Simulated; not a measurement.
Geometry relaxation, with input and output: CH3Cl3Si (charge −1)

The run: geometry relaxation of CH3Cl3Si, charge −1, multiplicity 2. Method and program: B3LYP/def2-SVP, UKS.

The geometry comes from this level: PBE0-D4/def2-TZVP.

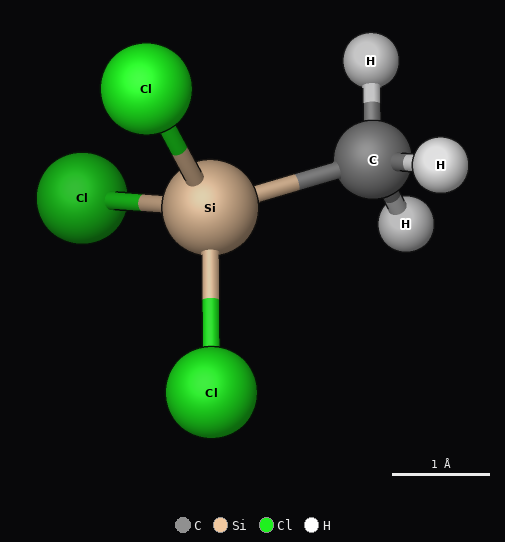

The structure as given in the input (ball-and-stick view, seen at a tilt). Bond lengths as drawn: Cl–Si 2.04 Å, C–H 1.09 Å and C–Si 1.84 Å.

### Input
```yaml
crystal:
  periodic: [false, false, false]
  atoms:
    - {symbol: C, position_ang: [-0.728900, -0.279600, 0.686100]}
    - {symbol: Si, position_ang: [0.568900, 0.197900, -0.528700]}
    - {symbol: Cl, position_ang: [2.360400, -0.640000, -0.033600]}
    - {symbol: Cl, position_ang: [0.065900, -0.429500, -2.402200]}
    - {symbol: Cl, position_ang: [0.801200, 2.223000, -0.573800]}
    - {symbol: H, position_ang: [-0.844500, -1.365200, 0.700800]}
    - {symbol: H, position_ang: [-0.448300, 0.061100, 1.684800]}
    - {symbol: H, position_ang: [-1.682600, 0.175200, 0.410800]}
basis:
  gaussian:
    orbitals: def2-SVP
total_charge: -1
magnetization:
  spin_polarized: true
  initial_magnetization: 1
hamiltonian:
  xc: {name: B3LYP}
relax: {}
```

Run as:
```bash
dft run job.yaml --threads 1 --pin off --max-ram 3480MiB --events-out events.jsonl --progress --plain --runs-dir runs
```

### Output
```
The last accepted step is kept in runs//last_step.txt (removed where the run ends without a failure and the disk answers)
Functional definition: B3LYP
  name "B3LYP"
  parameter a0 = 0.2
  parameter ax = 0.72
  parameter ac = 0.81
  exchange = (1 - a0 - ax)*slater_x + ax*b88_x + a0*exact_x
  correlation = (1 - ac)*vwn_rpa_c + ac*lyp_c
1011 factors; integrals over basis functions are off by at most 3.8e-4 eV
mean field evaluation 1: about -46513.9018 eV, gradient 3.2e1 eV
mean field evaluation 2: about -46503.7791 eV, gradient 5.2e1 eV
mean field evaluation 4: about -46519.5572 eV, gradient 7.6e0 eV
mean field evaluation 8: about -46519.9299 eV, gradient 1.2e-1 eV
mean field evaluation 16: about -46519.9371 eV, gradient 3.7e-4 eV
mean field evaluation 32: about -46519.4237 eV, gradient 3.4e0 eV
mean field -46519.93706293 eV, -1709.5761547168 hartree, gradient 3.1e-5 eV, S^2 0.751051; 5 other end points of the search recorded, 0 dependent functions left out
the calculation of the forces begins
reference -46519.93730208 eV, -1709.5761635055 hartree; 38, 37 occupied and 63, 64 virtual orbitals, 1011 factors
relax step   1: F+E_penalty+E_count = -46519.93706293 eV  Δ(F+E_penalty+E_count) = +0.000e0 eV  max|allowed force component| = 4.159e0 eV/Å  Δτ_max = 0.0000 Å  (101 SCF iters, accepted)
these checks for a lower state are left out or cut short: starts, cluster_reference, orbital_swaps, neighbouring_geometries, increment
1011 factors; integrals over basis functions are off by at most 4.1e-4 eV
mean field -46521.83830388 eV, -1709.6460240331 hartree, gradient 2.7e-5 eV, S^2 0.751827; 0 other end points of the search recorded, 0 dependent functions left out
the calculation of the forces begins
reference -46521.83854200 eV, -1709.6460327838 hartree; 38, 37 occupied and 63, 64 virtual orbitals, 1011 factors
relax step   2: F+E_penalty+E_count = -46521.83830388 eV  Δ(F+E_penalty+E_count) = -1.901e0 eV  max|allowed force component| = 1.583e0 eV/Å  Δτ_max = 0.1980 Å  (35 SCF iters, accepted)
these checks for a lower state are left out or cut short: starts, cluster_reference, orbital_swaps, neighbouring_geometries, increment
1011 factors; integrals over basis functions are off by at most 4.3e-4 eV
mean field -46522.49698028 eV, -1709.6702299441 hartree, gradient 2.5e-5 eV, S^2 0.752392; 0 other end points of the search recorded, 0 dependent functions left out
the calculation of the forces begins
reference -46522.49722302 eV, -1709.6702388647 hartree; 38, 37 occupied and 63, 64 virtual orbitals, 1011 factors
relax step   3: F+E_penalty+E_count = -46522.49698028 eV  Δ(F+E_penalty+E_count) = -6.587e-1 eV  max|allowed force component| = 4.947e-1 eV/Å  Δτ_max = 0.1948 Å  (30 SCF iters, accepted)
these checks for a lower state are left out or cut short: starts, cluster_reference, orbital_swaps, neighbouring_geometries, increment
1011 factors; integrals over basis functions are off by at most 4.2e-4 eV
mean field evaluation 64: about -46522.6440 eV, gradient 3.5e-1 eV
mean field -46522.64647516 eV, -1709.6757237799 hartree, gradient 1.1e-5 eV, S^2 0.752600; 0 other end points of the search recorded, 0 dependent functions left out
the calculation of the forces begins
reference -46522.64672281 eV, -1709.6757328807 hartree; 38, 37 occupied and 63, 64 virtual orbitals, 1011 factors
relax step   4: F+E_penalty+E_count = -46522.64647516 eV  Δ(F+E_penalty+E_count) = -1.495e-1 eV  max|allowed force component| = 4.197e-1 eV/Å  Δτ_max = 0.1919 Å  (30 SCF iters, accepted)
these checks for a lower state are left out or cut short: starts, cluster_reference, orbital_swaps, neighbouring_geometries, increment
1011 factors; integrals over basis functions are off by at most 4.1e-4 eV
mean field -46522.67859780 eV, -1709.6769042648 hartree, gradient 8.0e-5 eV, S^2 0.752455; 0 other end points of the search recorded, 0 dependent functions left out
the calculation of the forces begins
reference -46522.67884324 eV, -1709.6769132847 hartree; 38, 37 occupied and 63, 64 virtual orbitals, 1011 factors
relax step   5: F+E_penalty+E_count = -46522.67859780 eV  Δ(F+E_penalty+E_count) = -3.212e-2 eV  max|allowed force component| = 1.995e-1 eV/Å  Δτ_max = 0.0290 Å  (29 SCF iters, accepted)
these checks for a lower state are left out or cut short: starts, cluster_reference, orbital_swaps, neighbouring_geometries, increment
1011 factors; integrals over basis functions are off by at most 4.1e-4 eV
mean field -46522.68659446 eV, -1709.6771981369 hartree, gradient 7.7e-5 eV, S^2 0.752362; 0 other end points of the search recorded, 0 dependent functions left out
the calculation of the forces begins
reference -46522.68683742 eV, -1709.6772070656 hartree; 38, 37 occupied and 63, 64 virtual orbitals, 1011 factors
relax step   6: F+E_penalty+E_count = -46522.68659446 eV  Δ(F+E_penalty+E_count) = -7.997e-3 eV  max|allowed force component| = 2.858e-2 eV/Å  Δτ_max = 0.0278 Å  (29 SCF iters, accepted)
these checks for a lower state are left out or cut short: starts, cluster_reference, orbital_swaps, neighbouring_geometries, increment
1011 factors; integrals over basis functions are off by at most 4.1e-4 eV
mean field -46522.68691540 eV, -1709.6772099310 hartree, gradient 2.5e-5 eV, S^2 0.752358; 0 other end points of the search recorded, 0 dependent functions left out
the calculation of the forces begins
reference -46522.68715864 eV, -1709.6772188700 hartree; 38, 37 occupied and 63, 64 virtual orbitals, 1011 factors
relax step   7: F+E_penalty+E_count = -46522.68691540 eV  Δ(F+E_penalty+E_count) = -3.209e-4 eV  max|allowed force component| = 5.175e-3 eV/Å  Δτ_max = 0.0076 Å  (25 SCF iters, accepted)
these checks for a lower state are left out or cut short: starts, cluster_reference, orbital_swaps, neighbouring_geometries, increment
1011 factors; integrals over basis functions are off by at most 4.1e-4 eV
mean field -46522.68674860 eV, -1709.6772038013 hartree, gradient 8.2e-5 eV, S^2 0.752359; 0 other end points of the search recorded, 0 dependent functions left out
the calculation of the forces begins
reference -46522.68699173 eV, -1709.6772127361 hartree; 38, 37 occupied and 63, 64 virtual orbitals, 1011 factors
relax step   8: F+E_penalty+E_count = -46522.68674860 eV  Δ(F+E_penalty+E_count) = +1.668e-4 eV  max|allowed force component| = 1.906e-2 eV/Å  Δτ_max = 0.0248 Å  (29 SCF iters, rejected (line search))
relax step   9: F+E_penalty+E_count = -46522.68691540 eV  Δ(F+E_penalty+E_count) = +0.000e0 eV  max|allowed force component| = 5.175e-3 eV/Å  Δτ_max = 0.0000 Å  (25 SCF iters, accepted)
1011 factors; integrals over basis functions are off by at most 4.1e-4 eV
mean field evaluation 96: about -46522.6813 eV, gradient 2.2e-1 eV
```

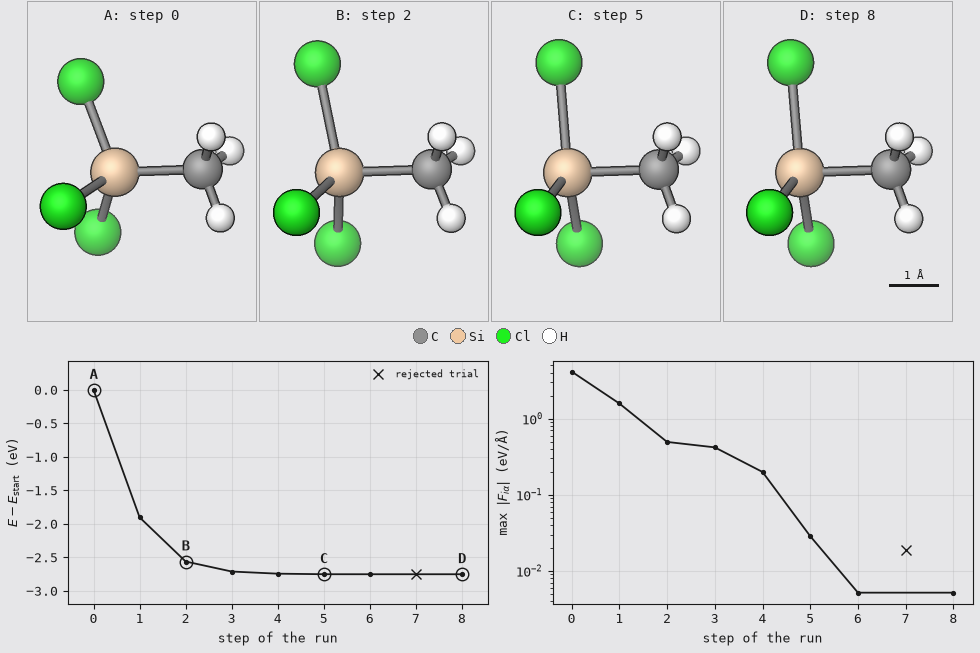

Frames of the relaxation (ball-and-stick view, seen at a tilt) above the curves, on which the letters mark them (the first geometry is step 0 here and step 1 in the log).

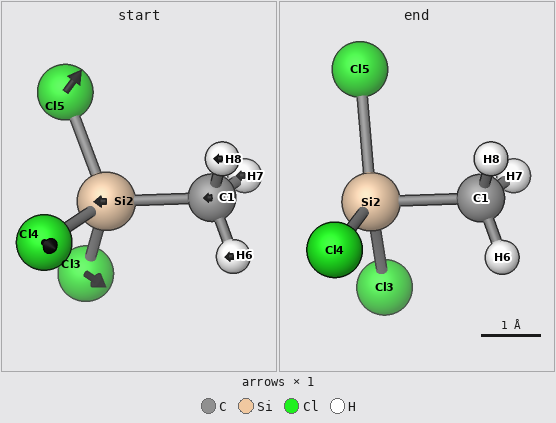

Before (left) and after (right) the relaxation, at one scale (ball-and-stick view, seen at a tilt). The black arrows give the displacements, at true length. The largest moves after the best rigid fit, 0.48 Å, are those of Cl3, Cl4 and Cl5. Largest moves by element: Cl 0.48 Å, Si 0.23 Å, C 0.16 Å, H 0.16 Å. Among the contacts that change: Si2–Cl3 2.039 → 2.299 Å, C1–Si2 1.841 → 1.911 Å, C1–H6 1.092 → 1.102 Å. Among the angles that change: C1–Si2–Cl3 110.7° → 94.9°, Cl3–Si2–Cl4 108.3° → 119.3°. After 8 geometry steps the energy has fallen by 2.750 eV. Largest force component: 4.2 eV/Å at the start, 0.0052 eV/Å at the end. The line search rejected the trial step at point 7 (counted from 0) and went back. (Atoms are counted from 1 in the order of the input.)

```
mean field -46522.68691540 eV, -1709.6772099310 hartree, gradient 2.5e-5 eV, S^2 0.752358; 1 other end points of the search recorded, 0 dependent functions left out
the calculation of the forces begins
reference -46522.68715864 eV, -1709.6772188700 hartree; 38, 37 occupied and 63, 64 virtual orbitals, 1011 factors
Total energy: -46522.68715864 eV, -1709.6772188700 hartree
Atom 0 at    -0.615438    -0.237854     0.579879 Å, force     0.005175     0.001807    -0.004900 eV/Å
Atom 1 at     0.731699     0.257836    -0.681077 Å, force    -0.002805    -0.000902     0.002653 eV/Å
Atom 2 at     2.413501    -0.920565     0.351903 Å, force    -0.000007    -0.000869     0.001228 eV/Å
Atom 3 at    -0.340858    -0.667446    -2.491462 Å, force    -0.001293    -0.000695    -0.000021 eV/Å
Atom 4 at     0.542137     2.516168    -0.296595 Å, force    -0.000872     0.000725     0.000868 eV/Å
Atom 5 at    -0.730606    -1.333361     0.593963 Å, force     0.000059    -0.000984    -0.000136 eV/Å
Atom 6 at    -0.331196     0.106839     1.586849 Å, force     0.000463     0.000402     0.000747 eV/Å
Atom 7 at    -1.577138     0.221284     0.300741 Å, force    -0.000720     0.000515    -0.000438 eV/Å
Dipole moment:    -0.210726    -0.077461     0.197188 e Å
```

### Trajectory as extended XYZ (Å, eV, eV/Å), 9 frames, from step=1 to step=9
```
8
Properties=species:S:1:pos:R:3:forces:R:3 step=1 energy=-46519.93706
C    -0.7289   -0.2796    0.6861   -0.3735  -0.1364   0.3500
Si    0.5689    0.1979   -0.5287   -0.7314  -0.2674   0.6849
Cl    2.3604   -0.6400   -0.0336    3.4086  -1.9315   1.4312
Cl    0.0659   -0.4295   -2.4022   -1.4736  -1.4834  -3.6095
Cl    0.8012    2.2230   -0.5738    0.0910   4.1589   0.2814
H    -0.8445   -1.3652    0.7008   -0.2126  -0.7475   0.1395
H    -0.4483    0.0611    1.6848    0.0410   0.1670   0.7690
H    -1.6826    0.1752    0.4108   -0.7495   0.2402  -0.0464
8
Properties=species:S:1:pos:R:3:forces:R:3 step=2 energy=-46521.83830
C    -0.7292   -0.2797    0.6863   -0.6991  -0.2567   0.6543
Si    0.5966    0.2082   -0.5546    1.0865   0.3994  -1.0168
Cl    2.4974   -0.7449    0.0635    0.9858  -0.9749   1.0180
Cl   -0.0351   -0.5125   -2.5509   -1.0644  -0.7868  -1.0984
Cl    0.7765    2.4151   -0.5328   -0.4073   1.5831   0.5353
H    -0.8561   -1.3786    0.7109    0.0194   0.1028  -0.0094
H    -0.4565    0.0602    1.7035   -0.0173  -0.0283  -0.1004
H    -1.7016    0.1753    0.4184    0.0963  -0.0387   0.0174
8
Properties=species:S:1:pos:R:3:forces:R:3 step=3 energy=-46522.49698
C    -0.6858   -0.2637    0.6458   -0.2173  -0.0799   0.2032
Si    0.6774    0.2379   -0.6303    0.4947   0.1816  -0.4628
Cl    2.5385   -0.8605    0.2148   -0.2240  -0.1300   0.2788
Cl   -0.1945   -0.6098   -2.6065   -0.2972  -0.1234   0.2033
Cl    0.6814    2.5494   -0.4287   -0.2736  -0.0386   0.2616
H    -0.8268   -1.3647    0.6837    0.1487   0.2235  -0.1239
H    -0.4283    0.0698    1.6733    0.0844  -0.0073  -0.2833
H    -1.6697    0.1845    0.3921    0.2842  -0.0259  -0.0769
8
Properties=species:S:1:pos:R:3:forces:R:3 step=4 energy=-46522.64648
C    -0.6163   -0.2382    0.5807   -0.1929  -0.0710   0.1806
Si    0.7367    0.2597   -0.6857   -0.1001  -0.0371   0.0934
Cl    2.4587   -0.9441    0.3680   -0.3081   0.2225  -0.1989
Cl   -0.3573   -0.6855   -2.5390    0.2068   0.1754   0.3327
Cl    0.5454    2.5695   -0.2951    0.0417  -0.4197  -0.0776
H    -0.7423   -1.3411    0.6043    0.0849   0.2628  -0.0588
H    -0.3413    0.1037    1.6007   -0.0030  -0.0538  -0.2771
H    -1.5915    0.2189    0.3104    0.2708  -0.0791   0.0057
8
Properties=species:S:1:pos:R:3:forces:R:3 step=5 energy=-46522.67860
C    -0.6184   -0.2389    0.5827   -0.0875  -0.0322   0.0818
Si    0.7285    0.2567   -0.6781    0.0380   0.0138  -0.0356
Cl    2.4362   -0.9299    0.3564   -0.1567   0.0978  -0.0789
Cl   -0.3453   -0.6744   -2.5151    0.0816   0.0760   0.1673
Cl    0.5464    2.5407   -0.2985    0.0052  -0.1995  -0.0228
H    -0.7357   -1.3380    0.5984    0.0237   0.1225  -0.0120
H    -0.3351    0.1060    1.5940   -0.0194  -0.0331  -0.1194
H    -1.5844    0.2208    0.3045    0.1151  -0.0455   0.0196
8
Properties=species:S:1:pos:R:3:forces:R:3 step=6 energy=-46522.68659
C    -0.6129   -0.2369    0.5774   -0.0030  -0.0011   0.0030
Si    0.7338    0.2586   -0.6830   -0.0286  -0.0105   0.0267
Cl    2.4093   -0.9233    0.3576    0.0065   0.0096  -0.0166
Cl   -0.3469   -0.6700   -2.4876    0.0176   0.0086  -0.0051
Cl    0.5367    2.5157   -0.2913    0.0140  -0.0044  -0.0140
H    -0.7268   -1.3330    0.5903   -0.0048   0.0175   0.0063
H    -0.3269    0.1086    1.5841   -0.0123  -0.0089  -0.0119
H    -1.5742    0.2232    0.2968    0.0107  -0.0109   0.0116
8
Properties=species:S:1:pos:R:3:forces:R:3 step=7 energy=-46522.68691
C    -0.6154   -0.2379    0.5799    0.0052   0.0018  -0.0049
Si    0.7317    0.2578   -0.6811   -0.0028  -0.0009   0.0027
Cl    2.4135   -0.9206    0.3519    0.0000  -0.0009   0.0012
Cl   -0.3409   -0.6674   -2.4915   -0.0013  -0.0007   0.0000
Cl    0.5421    2.5162   -0.2966   -0.0009   0.0007   0.0009
H    -0.7306   -1.3334    0.5940    0.0001  -0.0010  -0.0001
H    -0.3312    0.1068    1.5868    0.0005   0.0004   0.0007
H    -1.5771    0.2213    0.3007   -0.0007   0.0005  -0.0004
8
Properties=species:S:1:pos:R:3:forces:R:3 step=8 energy=-46522.68675 accepted=F
C    -0.6130   -0.2418    0.5809   -0.0056   0.0191  -0.0093
Si    0.7327    0.2562   -0.6807   -0.0030  -0.0032   0.0022
Cl    2.4106   -0.9200    0.3719    0.0162  -0.0039  -0.0013
Cl   -0.3514   -0.6454   -2.4958    0.0003  -0.0016   0.0028
Cl    0.5433    2.5137   -0.3174   -0.0056  -0.0139   0.0067
H    -0.7262   -1.3376    0.5939    0.0037   0.0053  -0.0003
H    -0.3281    0.1020    1.5880    0.0022  -0.0029   0.0006
H    -1.5758    0.2159    0.3034   -0.0081   0.0012  -0.0014
8
Properties=species:S:1:pos:R:3:forces:R:3 step=9 energy=-46522.68691
C    -0.6154   -0.2379    0.5799    0.0052   0.0018  -0.0049
Si    0.7317    0.2578   -0.6811   -0.0028  -0.0009   0.0027
Cl    2.4135   -0.9206    0.3519    0.0000  -0.0009   0.0012
Cl   -0.3409   -0.6674   -2.4915   -0.0013  -0.0007   0.0000
Cl    0.5421    2.5162   -0.2966   -0.0009   0.0007   0.0009
H    -0.7306   -1.3334    0.5940    0.0001  -0.0010  -0.0001
H    -0.3312    0.1068    1.5868    0.0005   0.0004   0.0007
H    -1.5771    0.2213    0.3007   -0.0007   0.0005  -0.0004
```

### Results in brief

```csv
quantity,value
outcome,converged
total energy,−1709.677219 hartree
basis functions,101
largest force,0.007 eV/Å
⟨S²⟩,0.752
SCF solution under orbital rotations,stable
hardware,"1 thread of Arm Neoverse V2, 24 GiB of memory available, shared host"
wall time,68 s
peak memory,0.36 GiB
```
